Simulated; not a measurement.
# Run report: CaTa2, single-point calculation

- system: CaTa2 (P6/mmm, 3 atoms in the cell)
- method: DFT PBE, scalar-relativistic, plane waves, PAW, no spin polarisation

The structure was built on a prototype by a generator; it need not be a known phase. It belongs to a series of runs on one base structure; here: AlB2 type (P6/mmm, No. 191). Figures and captions count atoms from 1; the log counts them from 0 in places.

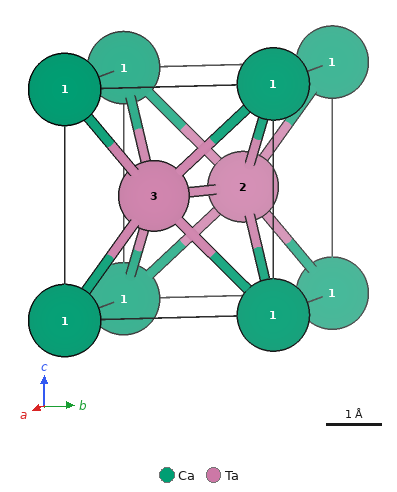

Figure 1. The input geometry (ball-and-stick view of the cell of the calculation, seen slightly off an axis; atoms are numbered from 1 in the order of the input). Near neighbours in the crystal (not all of them lie inside the picture): Ca has 12 Ta at 3.12 Å; Ta has 6 Ca at 3.12 Å and 3 Ta at 2.28 Å.

## The input
```yaml
crystal:
  lattice:
    - [3.9523704176, 0.0, 0.0]
    - [-1.9761852088, 3.4228531868, 0.0]
    - [0.0, 0.0, 4.2675095871]
  atoms:
    - { symbol: Ca, position: [0.0, 0.0, 0.0] }
    - { symbol: Ta, position: [0.3333333333, 0.6666666667, 0.5] }
    - { symbol: Ta, position: [0.6666666667, 0.3333333333, 0.5] }
basis:
  ecutwfc: 420
kpoints:
  mp_grid: { grid: [6, 6, 4] }
hamiltonian:
  xc: pbe
scf:
  occupations: { method: gaussian, width: 0.1 }
  lower_state_search: "off"
output:
  forces: true
  stress: true
  eigenvalues: true
```

Run as:
```bash
dft run input.yaml --threads 1 --pin off --max-ram 2560MiB --backend cpu --events-out ev --progress --plain --runs-dir out
```

## Output
```
Engine: dft, x86_64-unknown-linux-gnu
Pseudopotentials: kind: paw
Pseudopotential: Ca, paw, valence charge 10, recommended cutoff 420 eV (normal), Ca.paw
Pseudopotential: Ta, paw, valence charge 13, recommended cutoff 420 eV (normal), Ta.paw
Functional definition: PBE
  parameter kappa = 0.804
  parameter beta = 0.06672455060314922
  exchange = pbe_x(kappa = kappa, mu = beta*pi^2/3)
  correlation = pbe_c(beta = beta)
Crystal: 3 atoms, lattice volume = 57.733 Å³
Basis set: ecut = 420 eV, 1143 PW (Γ), exchange–correlation on 54×54×60 points (8 copies of the dense FFT grid, shifted against one another)
Bands: 22, of which v1, the nominal top of the filled ones, is band 18 counted from 1 (17 counted from 0)
Symmetry: 24 space group operations
Space group: P6/mmm (ITA 191), of the structure as read, at distance tolerance 3.9e-5 Å
k-points: 21 of 144
Non-local potential: Ca, projectors of the file, l = 0: 3, l = 1: 2, l = 2: 2
Non-local potential: Ta, projectors of the file, l = 0: 3, l = 1: 2, l = 2: 2, l = 3: 1
PAW form: soft (Blöchl's): semilocal exchange-correlation on the pseudo side does not see the compensation charge
PAW one-centre angular grid: Ca, 110 points (default); XC on 64 Gauss nodes
PAW one-centre angular grid: Ta, 590 points (default); XC on 64 Gauss nodes
Initial density: superposition of atomic densities (neutral atoms: chi_scale 0, normalization atom), corrected by the library's trained network
Initial wavefunctions: pseudopotential atomic-orbital guess
Functional: x = pbe(κ = 0.804, μ = 0.2195149727645171), c = pbe(β = 0.06672455060314922)
SCF iter   1: F=—  HF=-21675.324575 eV  |F-HF|=—  |Δ(HF+E_count)|=         —  Δρ=1.72e-2  dr2=4.38e-1  ethr=1.77e-3  ⟨swp⟩=6.0  Hψ=2326  notcnv=0
preconditioner: auto → Kerker (q_TF=auto, 2.522 Å⁻¹)  [metal: Δε(μ)=0.071 eV  Ē_g=10.189 eV  σ=0.100 eV  W_gap=0.37  n_scr=20 (ndim 8)  ℏωp=20.7 eV  f_vac=0.000  D(μ)=1.94/eV (n_scr^D=20)]
SCF iter   2: F=—  HF=-21675.254069 eV  |F-HF|=—  |Δ(HF+E_count)|=   7.05e-2  Δρ=9.01e-3  dr2=1.17e-1  ethr=1.22e-3  ⟨swp⟩=1.5  Hψ=643  notcnv=0
SCF iter   3: F=—  HF=-21675.226148 eV  |F-HF|=—  |Δ(HF+E_count)|=   2.79e-2  Δρ=1.98e-3  dr2=4.60e-3  ethr=3.24e-4  ⟨swp⟩=2.1  Hψ=641  notcnv=0
SCF iter   4: F=—  HF=-21675.225057 eV  |F-HF|=—  |Δ(HF+E_count)|=   1.09e-3  Δρ=5.16e-4  dr2=2.83e-4  ethr=1.28e-5  ⟨swp⟩=2.0  Hψ=563  notcnv=0
SCF iter   5: F=—  HF=-21675.224992 eV  |F-HF|=—  |Δ(HF+E_count)|=   6.49e-5  Δρ=1.27e-4  dr2=1.00e-5  ethr=7.86e-7  ⟨swp⟩=2.0  Hψ=581  notcnv=0
SCF iter   6: F=—  HF=-21675.224992 eV  |F-HF|=—  |Δ(HF+E_count)|=   4.66e-7  Δρ=2.96e-5  dr2=3.99e-7  ethr=2.79e-8  ⟨swp⟩=2.0  Hψ=634  notcnv=0
SCF iter   7: F=-21675.224992 eV  HF=-21675.224992 eV  |F-HF|=5.42e-9  |Δ(HF+E_count)|=   1.04e-7  Δρ=4.98e-6  dr2=1.01e-8  ethr=2.78e-10  ⟨swp⟩=5.9  Hψ=1923  notcnv=0
SCF 1 converged in 7 iterations: F = -21675.224992 eV  dr2 = 1.01e-8
  greatest PAW one-centre occupation: 1.000 electrons in one spin orbital (limit 2), on the Ta atom at site 2 (counted from 0), in its partial waves of l = 0
SCF converged after 7 iterations
Free energy (F): -21675.224992 eV
Harris-Foulkes:  -21675.224992 eV  (|F-HF|=5.42e-9)
Internal energy: -21675.214272 eV  (E = F + TS)
E sigma→0 (E₀):  -21675.219632 eV
Entropy (-TS):   -0.010719 eV (-3.573 meV/atom)
Fermi energy:    15.078133 eV
--- Per-component energies (eV) ---
  E_band       = -341.965554
  E_kinetic    = 1034.691762
  E_local      = -2182.037815  (includes V_loc(G=0)·N_el)
  E_nonlocal   = 106.374529
  E_hartree    = 791.200951
  E_xc         = -579.691442
  E_vxc        = -586.836673  (∫ρ·V_xc dr)
  E_paw        = -17656.979563  (= ΣΔE_a)
  E_vpaw       = -296.559017  (= ΣTr[D̂ρ^β])
  E_aug_tail   = 0.000312  (compensation charges beyond the density's cutoff)
  E_ewald      = -3188.773007
  E_smearing   = -0.010719  (= −TS)
  E_closure    = -0.000000  (closes the sum)
  Σ components = -21675.224992   (vs F -21675.224992, Δ=0.00e0)
--- Forces (eV/Å), atoms counted from 1 ---
  atom   1  Ca     0.00000000    -0.00000000     0.00000000
  atom   2  Ta     0.00000000    -0.00000000     0.00000000
  atom   3  Ta     0.00000000     0.00000000    -0.00000000
  max |Σ_I F_I| component: 1.48e-16 eV/Å
--- Stress (GPa, compression-positive) ---
       62.463729      -0.000000       0.000000
        0.000000      62.463729       0.000000
        0.000000       0.000000       5.838152
  P = ⅓ Tr σ = 43.5885 GPa (435.885 kbar)
--- Band table (eV; the first three rows and the last of 21) ---
  k-point 0: bands = ["-51.6864", "-50.7443", "-24.1956", "-19.6807", "-19.6807", "-18.4419", "-17.4019", "-16.6010", "-16.6010", "-5.3520", "-5.2551", "-5.2551", "9.1538", "12.1240", "14.4800", "14.4800", "15.8002", "15.8002", "17.5183", "17.5183", "17.5185", "17.5185"]
  k-point 1: bands = ["-51.6863", "-50.7443", "-24.1982", "-19.6802", "-19.6802", "-18.4398", "-17.4055", "-16.6001", "-16.6001", "-5.3998", "-5.2582", "-5.2582", "9.7873", "12.5025", "13.9413", "13.9413", "15.3650", "15.3650", "17.3615", "17.9027", "17.9027", "18.3434"]
  k-point 2: bands = ["-51.6863", "-50.7442", "-24.2008", "-19.6796", "-19.6796", "-18.4377", "-17.4091", "-16.5992", "-16.5992", "-5.4468", "-5.2613", "-5.2613", "10.6195", "13.1928", "13.5502", "13.5502", "15.0810", "15.0810", "15.2317", "18.0517", "18.0517", "19.1766"]
  k-point 20: bands = ["-51.2332", "-51.2332", "-24.1827", "-20.1029", "-18.1408", "-18.1408", "-17.9472", "-17.9472", "-15.9963", "-5.3937", "-5.3408", "-5.3408", "11.1900", "12.1212", "14.6279", "14.6279", "14.7186", "14.7186", "15.9122", "15.9122", "18.5503", "18.5503"]
```

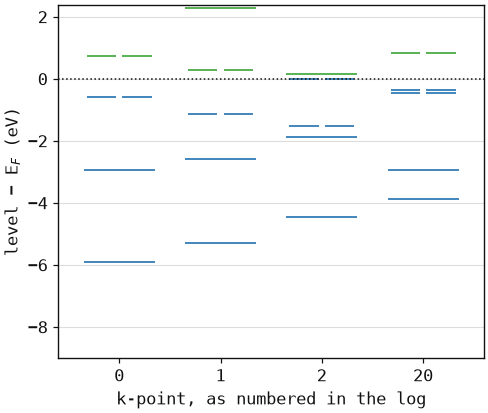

Figure 2. Kohn–Sham levels near the Fermi level (dotted) at the few k-points that the log prints; levels within 0.02 eV of each other stand side by side. The system is metallic on the full mesh.

## Results in brief

- outcome: converged
- space group (tolerance 0.01 Å): P6/mmm (191)
- electrons treated: 36
- free energy: −21675.2250 eV
- Fermi energy: 15.078 eV
- gap on the k-point mesh: none (metallic)
- pressure: 43.59 GPa
- largest force (length of the vector): under 0.001 eV/Å
- hardware: 1 thread of Intel Xeon (Granite Rapids), 192 GiB of memory available, shared host
- wall time: 0.85 s
- peak memory: 0.34 GiB

## Notes

Spin–orbit coupling is left out, which matters for Ta.
